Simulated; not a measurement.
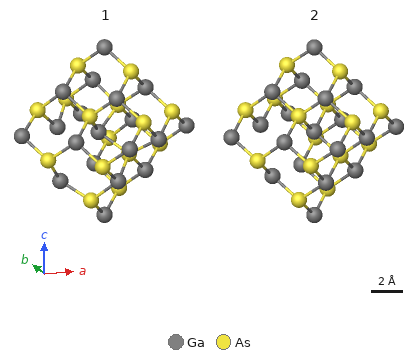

Two geometries of a defect cell of composition Ga₃₁As₃₁, drawn at one scale. One is the start of a relaxation, the other its converged end. The picture is a ball-and-stick view of the atoms within 5.8 Å of the atom that moves most (axes of the cell of the calculation (origin shifted)), seen slightly off an axis.

Computed with DFT, PBEsol, PAW, plane waves. (plane-wave cutoff 420 eV; k-point mesh 1 × 1 × 1; mesh shifted by (0.25, 0.25, 0.25); no spin polarisation; atoms relaxed in a fixed cell; force threshold 0.03 eV/Å; at most 80 steps)

Question: Which one is relaxed?

Answer: Structure 1 is the relaxed one. Over 13 geometry steps the energy falls by 1.072 eV per cell of the calculation. The largest force component goes from 0.79 to 0.027 eV/Å. The atom that moves furthest is a Ga atom (0.51 Å along [−3 3 −1]). By element the largest moves are Ga 0.51 Å, As 0.46 Å. The cell stays as it was. Near-neighbour distances that change, for instance: As–Ga 2.424 → 2.596 Å, As–Ga 2.444 → 2.556 Å, As–Ga 2.386 → 2.476 Å, As–Ga 2.370 → 2.449 Å. Bond angles that change, for instance: Ga–As–Ga 109.0° → 123.3°, As–Ga–As 110.9° → 97.3°, As–Ga–As 110.9° → 98.2°. Cost: 14 s on 1 × NVIDIA GB200 with 8 threads of Arm Neoverse-V2, peak memory 2 GiB.
